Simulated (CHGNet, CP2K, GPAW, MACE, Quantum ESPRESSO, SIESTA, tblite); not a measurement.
**Running twisted Ti2CO2 MXene bilayer, 21.79° (70 atoms) with SIESTA**

Aim: run twisted Ti2CO2 MXene bilayer, 21.79° (70 atoms) in SIESTA and see how near its forces come to a plane-wave reference.

Calculated with SIESTA 5.4.2; the method is named at each step.

## (1) Starting point

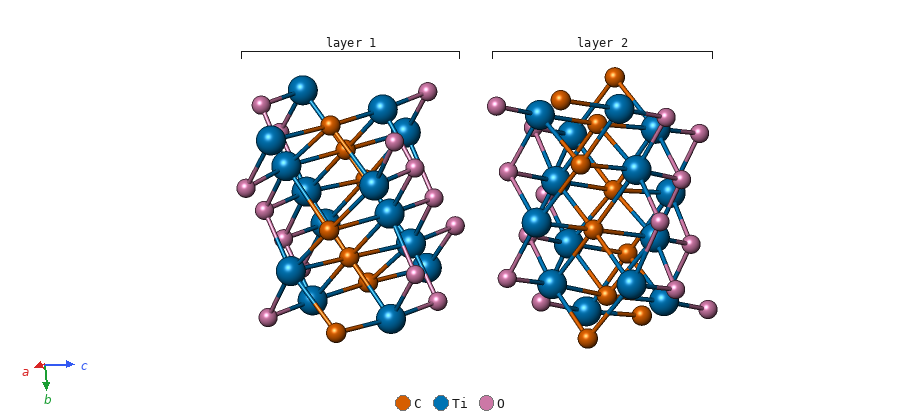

The cell as given, from the side, with the c axis across the page (carbon orange, titanium blue, oxygen pink). Some periodic images of atoms are drawn too.

The cell holds 70 atoms: 14 C, 28 Ti and 28 O. Its edges and angles: a = 8.017 Å, b = 8.017 Å, c = 23.630 Å, α = 90.0°, β = 90.0°, γ = 120.0°. It derives from Ti2CO2 (Ti2CO2 MXene). Ti2CO2 MXene (a = 3.03 Å) under Ti2CO2 MXene (a = 3.03 Å), bilayer, commensurate cell of 7 unit cells a layer, twist 21.79 deg; facing planes 2.75 Å apart; 12 Å of vacuum; layers as built, displaced by a Gaussian of 0.01 Å. Then every atom was moved at random, 0.05 Å r.m.s. a Cartesian component. Regions: layer 1, 35 atoms (7 C, 14 Ti and 14 O); layer 2, 35 atoms (7 C, 14 Ti and 14 O). Vacuum lies along c.

The yardstick, on the same geometry:

| Quantity | Value |
| --- | --- |
| method | Kohn-Sham DFT, PBE, SSSP efficiency 1.3.0 pseudopotentials, plane waves (Quantum ESPRESSO 7.5); sssp-pbe-1.3.0-efficiency, cutoffs 60/480 Ry, Γ point |
| r.m.s. force component | 0.7965 eV/Å |
| longest force | 4.204 eV/Å |
| time | 12 min on 4 MPI ranks of Arm Neoverse N1, shared host |
| CPU time | 49 min |

## (2) PBE, DZP, shift 0.01 Ry, mesh 500 Ry

Method: Kohn-Sham DFT, PBE, PseudoDojo 0.4.1 norm-conserving pseudopotentials (converted to PSML), numerical atomic orbitals (DZP), diagonalisation.

The .psml files are PseudoDojo norm-conserving potentials that we converted to this format, checked against plane waves on the same files for H, C, O, Si, Ge and Ca alone.

Contents of input.fdf:

```
SystemLabel cell
NumberOfAtoms 70
NumberOfSpecies 3
%block ChemicalSpeciesLabel
  1 6 C
  2 22 Ti
  3 8 O
%endblock ChemicalSpeciesLabel
LatticeConstant 1.0 Ang
%block LatticeVectors
  8.01660 0.00000 0.00000
  -4.00830 6.94258 0.00000
  0.00000 0.00000 23.63000
%endblock LatticeVectors
PAO.BasisSize DZP
PAO.EnergyShift 0.01 Ry
XC.Functional GGA
XC.Authors PBE
MeshCutoff 500 Ry
%block kgrid_Monkhorst_Pack
  1 0 0 0.0
  0 1 0 0.0
  0 0 1 0.0
%endblock kgrid_Monkhorst_Pack
SolutionMethod diagon
OccupationFunction FD
ElectronicTemperature 580 K
SCF.Mixer.Method Pulay
SCF.Mixer.Weight 0.05
SCF.Mixer.History 8
SCF.Mix Hamiltonian
MaxSCFIterations 300
SCF.DM.Tolerance 1e-04
SCF.H.Tolerance 1.0e-3 eV
WriteForces T
Write.HirshfeldPop T
Write.VoronoiPop T
Write.DM F
Write.H F
XML.Write F
AtomicCoordinatesFormat Fractional
%block AtomicCoordinatesAndAtomicSpecies
  0.98830 0.99363 0.34850 1
  0.18002 0.22761 0.40413 2
  0.23577 0.05097 0.29044 2
  0.23918 0.04849 0.43997 3
  0.18374 0.23484 0.25367 3
  0.14456 0.43139 0.34717 1
  0.32731 0.67902 0.40527 2
  0.37626 0.46291 0.29082 2
  0.37736 0.48136 0.44228 3
  0.33356 0.66659 0.25393 3
  0.27974 0.85068 0.34538 1
  0.47498 0.10254 0.39969 2
  0.52618 0.90470 0.29342 2
  0.52032 0.90111 0.44257 3
  0.46677 0.09313 0.25441 3
  0.43200 0.27873 0.34691 1
  0.61531 0.52615 0.40328 2
  0.66416 0.32857 0.28943 2
  0.66402 0.32788 0.44296 3
  0.61299 0.52082 0.25393 3
  0.57018 0.71693 0.34598 1
  0.76778 0.95350 0.40095 2
  0.80989 0.75480 0.29055 2
  0.81601 0.76088 0.43944 3
  0.75764 0.95661 0.25349 3
  0.71167 0.15020 0.35092 1
  0.88962 0.38166 0.40719 2
  0.96216 0.19148 0.29476 2
  0.95977 0.18977 0.44223 3
  0.91626 0.39882 0.25532 3
  0.85532 0.57706 0.34492 1
  0.04796 0.80805 0.40196 2
  0.09803 0.62367 0.29029 2
  0.09019 0.62526 0.44460 3
  0.05077 0.81900 0.25217 3
  0.14500 0.72557 0.65058 1
  0.38288 0.89951 0.70380 2
  0.33995 0.66817 0.59484 2
  0.34318 0.66286 0.74120 3
  0.38794 0.91064 0.55717 3
  0.00326 0.99962 0.64966 1
  0.23518 0.19014 0.70715 2
  0.19754 0.96570 0.59725 2
  0.19661 0.95031 0.74273 3
  0.23875 0.19230 0.56141 3
  0.30055 0.44444 0.65284 1
  0.51571 0.61934 0.71051 2
  0.48230 0.39149 0.59780 2
  0.47592 0.37851 0.74761 3
  0.52913 0.61699 0.56020 3
  0.57706 0.86096 0.64932 1
  0.80788 0.05203 0.70529 2
  0.75559 0.79836 0.59752 2
  0.76457 0.81218 0.74521 3
  0.80582 0.04860 0.55863 3
  0.43485 0.15396 0.65158 1
[... 10 atom lines left out ...]
  0.10085 0.47204 0.70732 2
  0.05144 0.24017 0.59415 2
  0.04149 0.22619 0.74600 3
  0.09672 0.48638 0.55673 3
%endblock AtomicCoordinatesAndAtomicSpecies
```

Started as:

```bash
> OMP_NUM_THREADS=1 mpirun -np 2 siesta < input.fdf > output.txt
```

The log of the run:

```text
Version         : 5.4.2
reinit: System Name:
reinit: System Label: cell
initatom: Reading input for the pseudopotentials and atomic orbitals ----------
Species number:   1 Atomic number:    6 Label: C
Species number:   2 Atomic number:   22 Label: Ti
Species number:   3 Atomic number:    8 Label: O
Ground state valence configuration (from tables):   2s02  2p02  3d00  4f00
Ground state valence configuration (from tables):   4s02  4p00  3d02  4f00
Ground state valence configuration (from tables):   2s02  2p04  3d00  4f00
---- Processing specs for species: C
GGA--PBE XC_GGA_X_PBE--XC_GGA_C_PBE pb
---- Processing specs for species: Ti
GGA--PBE XC_GGA_X_PBE--XC_GGA_C_PBE pb
Semicore shell(s) with  8 electrons included in the valence for Ti
---- Processing specs for species: O
GGA--PBE XC_GGA_X_PBE--XC_GGA_C_PBE pb
Semicore shell(s): 3s 3p
Fallback to non-perturbative polarization scheme for Ti
Please see the manual if this is not desired in principle
C pseudopotential only contains V_ls up to l=1 -- lmxkb reset.
Ti pseudopotential only contains V_ls up to l=2 -- lmxkb reset.
O pseudopotential only contains V_ls up to l=2 -- lmxkb reset.
Using PAO.SplitTailNorm
%block ChemicalSpeciesLabel
    1    6 C                       # Species index, atomic number, species label
    2   22 Ti                      # Species index, atomic number, species label
    3    8 O                       # Species index, atomic number, species label
%endblock ChemicalSpeciesLabel
%block PAO.Basis                 # Define Basis set
C                     2                    # Species label, number of l-shells
 n=2   0   2                         # n, l, Nzeta
   4.484      3.048
   1.000      1.000
 n=2   1   2 P   1                   # n, l, Nzeta, Polarization, NzetaPol
   5.436      3.692
[...]
Ti                    5                    # Species label, number of l-shells
 n=3   0   1                         # n, l, Nzeta
   2.839
   1.000
 n=4   0   2                         # n, l, Nzeta
[...]
n=3   1   1                         # n, l, Nzeta
   3.183
   1.000
 n=4   1   1                         # n, l, Nzeta
   7.610
   1.000
 n=3   2   2                         # n, l, Nzeta
[...]
O                     2                    # Species label, number of l-shells
 n=2   0   2                         # n, l, Nzeta
[...]
n=2   1   2 P   1                   # n, l, Nzeta, Polarization, NzetaPol
   4.300      2.782
   1.000      1.000
%endblock PAO.Basis
coor:   Atomic-coordinates input format  =     Fractional
siesta: System type = slab
initatomlists: Number of atoms, orbitals, and projectors:     70  1078   980
siesta: ******************** Simulation parameters ****************************
Total number of electrons:   560.000000
Total ionic charge:   560.000000
 Kpoints in:            1 . Kpoints trimmed:            1
siesta: k-grid: Number of k-points = 1
siesta: k-points from Monkhorst-Pack grid
siesta: k-cutoff (effective) =     4.008 Ang
siesta: k-point supercell and displacements
siesta: k-grid:     1     0     0      0.000
siesta: k-grid:     0     1     0      0.000
siesta: k-grid:     0     0     1      0.000
                     ====================================
                        Single-point calculation
                     ====================================
outcell: Unit cell vectors (Ang):
        8.016600    0.000000    0.000000
       -4.008300    6.942580    0.000000
        0.000000    0.000000   23.630000
outcell: Cell vector modules (Ang)   :    8.016600    8.016601   23.630000
outcell: Cell angles (23,13,12) (deg):     90.0000     90.0000    120.0000
outcell: Cell volume (Ang**3)        :   1315.1486
Gamma-point calculation with interaction between periodic images
Gamma-point calculation with interaction between periodic images
Some features might not work optimally:
Some features might not work optimally:
e.g. DM initialization from atomic data
e.g. DM initialization from atomic data
new_DM -- step:     1
Initializing Density Matrix...
Attempting to read DM from file... Failed...
DM filled with atomic data:
InitMesh: MESH = 96 x 96 x 320 = 2949120
InitMesh: Mesh cutoff (required, used) =   500.000   506.844 Ry
stepf: Fermi-Dirac step function
        iscf     Eharris(eV)        E_KS(eV)     FreeEng(eV)     dDmax    Ef(eV) dHmax(eV)
   scf:    1   -59149.704276   -59888.314190   -59888.314190  1.771964 -5.232520 16.301724
   scf:    2   -60036.942757   -59964.997779   -59964.997779  0.064658 -5.230919 13.866611
   scf:    3   -59853.131927   -60094.535976   -60094.856443  1.075740 -5.565629 24.433369
[...]
scf:   26   -60163.110773   -60163.110760   -60163.187985  0.000105 -5.470653  0.001336
   scf:   27   -60163.110767   -60163.110764   -60163.187987  0.000032 -5.470628  0.000886
SCF Convergence by DM+H criterion
max |DM_out - DM_in|         :     0.0000322739
max |H_out - H_in|      (eV) :     0.0008856491
SCF cycle converged after 27 iterations
Using DM_out to compute the final energy and forces
siesta: E_KS(eV) =           -60163.1108
siesta: E_KS - E_eggbox =    -60163.1108
siesta: Atomic forces (eV/Ang):
     1    0.596900    1.332369   -0.665427
     2    0.005965    1.239847   -0.393785
     3    0.902994   -1.284430    0.946373
[...]
69    0.247784    1.127479    0.386411
    70    0.756994   -0.527523    0.152220
----------------------------------------
   Tot   -0.005890   -0.009642   -0.005147
----------------------------------------
   Max    4.031299
   Res    0.823897    sqrt( Sum f_i^2 / 3N )
----------------------------------------
   Max    4.031299    constrained
Stress tensor Voigt[x,y,z,yz,xz,xy] (kbar):      -13.24       -4.67      -17.75       -4.79        7.76       -1.93
(Free)E + p*V (eV/cell)   -60153.4304
Target enthalpy (eV/cell)   -60163.1880
siesta: Program's energy decomposition (eV):
siesta: Ebs     =    -14480.344706
siesta: Eions   =     89758.625004
siesta: Ena     =     13424.157889
siesta: Ekin    =     27637.280058
siesta: Enl     =     -1461.972370
siesta: DEna    =       598.280203
siesta: DUscf   =        37.325768
siesta: Ex      =     -9909.571106
siesta: Ec      =      -729.986202
siesta: Exc     =    -10639.557308
siesta: Eharris =    -60163.110767
siesta: Etot    =    -60163.110764
siesta: FreeEng =    -60163.187987
siesta: Final energy (eV):
siesta:  Band Struct. =  -14480.344706
siesta:       Kinetic =   27637.280058
siesta:       Hartree =  192428.538418
siesta:         Exch. =   -9909.571106
siesta:         Corr. =    -729.986202
siesta:   Exch.-corr. =  -10639.557308
siesta:  Ion-electron = -415108.794047
siesta:       Ion-ion =  145519.422115
siesta:         Total =  -60163.110764
siesta:         Fermi =      -5.470628
siesta: Stress tensor (static) (eV/Ang**3):
siesta:    -0.008263   -0.001202    0.004841
siesta:    -0.001202   -0.002918   -0.002989
siesta:     0.004841   -0.002989   -0.011078
siesta: Cell volume =       1315.148606 Ang**3
siesta: Pressure (static):
siesta:                Solid            Molecule  Units
siesta:           0.00008081          0.00002275  Ry/Bohr**3
siesta:           0.00741941          0.00208839  eV/Ang**3
siesta:          11.88720301          3.34597285  kBar
    Orbital volume contribution        =          38.783396 eV
    (Free)E + p_basis*V_orbitals       =      -60124.404591 eV
    (Free)Eharris+ p_basis*V_orbitals  =      -60124.404594 eV
siesta: Electric dipole (a.u.)  =   -0.000000   -0.000000   -0.088953
siesta: Electric dipole (Debye) =   -0.000000   -0.000000   -0.226095
Hirshfeld Atomic Populations:
Atom #   charge [q] valence [e]  Species
     1    -0.325600    4.325600  C
     2     0.379915   11.620085  Ti
     3     0.390472   11.609528  Ti
     4    -0.218158    6.218158  O
     5    -0.211596    6.211596  O
     6    -0.307166    4.307166  C
     7     0.375517   11.624483  Ti
[...]
9    -0.236143    6.236143  O
[...]
11    -0.323580    4.323580  C
[...]
--------------------
 Total    -0.000059
Voronoi Atomic Populations:
Atom #   charge [q] valence [e]  Species
[...]
61    -0.434050    4.434050  C
[...]
66    -0.461356    4.461356  C
    67     0.475373   11.524627  Ti
    68     0.481714   11.518286  Ti
    69    -0.239189    6.239189  O
    70    -0.244555    6.244555  O
--------------------
 Total    -0.000059
```

Banners, paths, timers and routine set-up lines are dropped from the logs unmarked, and long logs keep their key lines alone; longer cuts are marked.

Compared with the plane-wave run:

- r.m.s. force component: 0.8239 eV/Å
- r.m.s. difference of force components: 82.62 meV/Å
- longest difference of force vectors: 322.3 meV/Å
- force difference over r.m.s. force: 10.37 %
- slope of forces against the reference's: 1.03
- correlation of force components: 0.9954

Length of the force difference by element (eV/Å):

| element | atoms | mean | most |
| --- | --- | --- | --- |
| C | 14 | 0.081 | 0.12 |
| O | 28 | 0.16 | 0.32 |
| Ti | 28 | 0.13 | 0.21 |

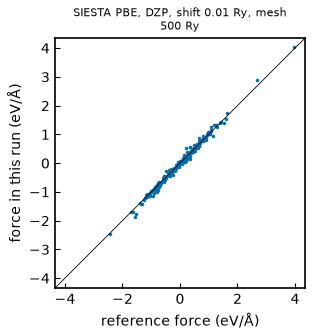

Force components against those of the reference; the line marks equality.

The surroundings of Ti47, which bears the longest force, nearest first, numbered as they follow in the input and with coordinates relative to it.

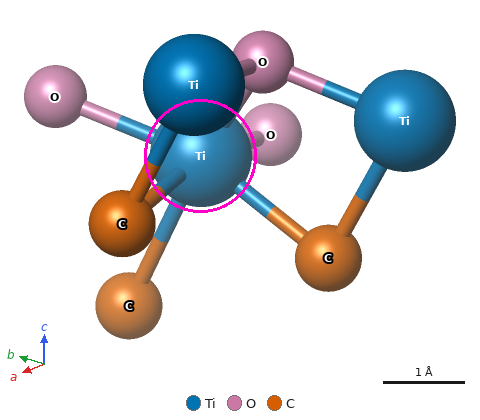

The atoms of the table, within 2.9 Å (arrows a, b, c point along x, y, z); some may hide others; the central atom is ringed.

| atom | x | y | z | distance (Å) | Hirshfeld charge (e) | Fx | Fy | Fz (eV/Å) |
| --- | --- | --- | --- | --- | --- | --- | --- | --- |
| Ti47 | 0.00 | 0.00 | 0.00 | 0.00 | 0.40 | 4.03 | -0.91 | -1.16 |
| O39 | -1.56 | 0.30 | 0.73 | 1.74 | -0.21 | -2.47 | 0.99 | 2.90 |
| O54 | 1.22 | 1.34 | 0.82 | 1.99 | -0.24 | 0.06 | -0.08 | -0.05 |
| O49 | 0.65 | -1.67 | 0.88 | 2.00 | -0.24 | -0.35 | 0.26 | -0.46 |
| C46 | -1.02 | -1.21 | -1.36 | 2.09 | -0.32 | -1.14 | -1.10 | -0.40 |
| C51 | -0.48 | 1.68 | -1.45 | 2.27 | -0.32 | -0.58 | 0.17 | 1.06 |
| C61 | 1.80 | -0.34 | -1.39 | 2.30 | -0.31 | 0.01 | 0.47 | -0.73 |
| Ti67 | -2.74 | -1.02 | -0.08 | 2.92 | 0.40 | -1.40 | -0.94 | -0.82 |
| Ti37 | -2.19 | 1.95 | -0.16 | 2.93 | 0.38 | -0.55 | 0.59 | -1.14 |

Forces lie 10 % from the reference's.

## (3) PBE, DZ, shift 0.01 Ry, mesh 500 Ry

Method: Kohn-Sham DFT, PBE, PseudoDojo 0.4.1 norm-conserving pseudopotentials (converted to PSML), numerical atomic orbitals (DZ), diagonalisation.

Edit input.fdf of step 2 so:

```diff
@@ -14,3 +14,3 @@
 %endblock LatticeVectors
-PAO.BasisSize DZP
+PAO.BasisSize DZ
 PAO.EnergyShift 0.01 Ry
```

The log of the run:

```text
Version         : 5.4.2
reinit: System Name:
reinit: System Label: cell
initatom: Reading input for the pseudopotentials and atomic orbitals ----------
Species number:   1 Atomic number:    6 Label: C
Species number:   2 Atomic number:   22 Label: Ti
Species number:   3 Atomic number:    8 Label: O
Ground state valence configuration (from tables):   2s02  2p02  3d00  4f00
Ground state valence configuration (from tables):   4s02  4p00  3d02  4f00
Ground state valence configuration (from tables):   2s02  2p04  3d00  4f00
---- Processing specs for species: C
[... lines left out ...]
        iscf     Eharris(eV)        E_KS(eV)     FreeEng(eV)     dDmax    Ef(eV) dHmax(eV)
[... lines left out ...]
SCF Convergence by DM+H criterion
[... lines left out ...]
SCF cycle converged after 29 iterations
[... lines left out ...]
   Max    4.213595
[... lines left out ...]
   Max    4.213595    constrained
Stress tensor Voigt[x,y,z,yz,xz,xy] (kbar):       -5.21        3.94        3.52       -4.72        7.69       -2.07
[... lines left out ...]
siesta: FreeEng =    -60147.064403
[... lines left out ...]
siesta:         Fermi =      -5.632305
[... lines left out ...]
siesta: Pressure (static):
siesta:                Solid            Molecule  Units
siesta:          -0.00000511         -0.00001740  Ry/Bohr**3
siesta:          -0.00046908         -0.00159787  eV/Ang**3
siesta:          -0.75154426         -2.56007643  kBar
    Orbital volume contribution        =          25.753780 eV
    (Free)E + p_basis*V_orbitals       =      -60121.310623 eV
    (Free)Eharris+ p_basis*V_orbitals  =      -60121.310627 eV
siesta: Electric dipole (a.u.)  =   -0.000000   -0.000000   -0.090371
siesta: Electric dipole (Debye) =   -0.000000   -0.000000   -0.229700
Hirshfeld Atomic Populations:
Atom #   charge [q] valence [e]  Species
     1    -0.330246    4.330246  C
     2     0.378689   11.621311  Ti
     3     0.389778   11.610222  Ti
     4    -0.214889    6.214889  O
     5    -0.209540    6.209540  O
     6    -0.313685    4.313685  C
     7     0.374812   11.625188  Ti
[...]
9    -0.233239    6.233239  O
[...]
11    -0.328730    4.328730  C
[...]
--------------------
 Total    -0.000057
Voronoi Atomic Populations:
Atom #   charge [q] valence [e]  Species
[...]
61    -0.442108    4.442108  C
[...]
66    -0.465103    4.465103  C
    67     0.463214   11.536786  Ti
    68     0.468139   11.531861  Ti
    69    -0.223784    6.223784  O
    70    -0.226166    6.226166  O
--------------------
 Total    -0.000057
```

Compared with the plane-wave run:

* r.m.s. force component: 0.8036 eV/Å
* r.m.s. difference of force components: 158.4 meV/Å
* longest difference of force vectors: 439.1 meV/Å
* force difference over r.m.s. force: 19.88 %
* slope of forces against the reference's: 0.9892
* correlation of force components: 0.9805

This is a coarse setting, run to see what it loses.

Against the first run (10 %), the force difference from the reference is 20 %, with 784 basis functions against 1078: the smaller basis costs accuracy.

[end of part 1 of 2]

[Also dropped from logs without a mark: logging warnings of Python, and SIESTA's first energy breakdown and zero terms.]

[Logs are printed without paths, hosts, clocks, repeated set-up lines and the standing remarks that a program may print on its own settings, such as how far it seeks lower states.]

[Hosts, paths, dates, database ids (printed as entryN), source tags and the programs' standing remarks are cut or masked in the printed files.]
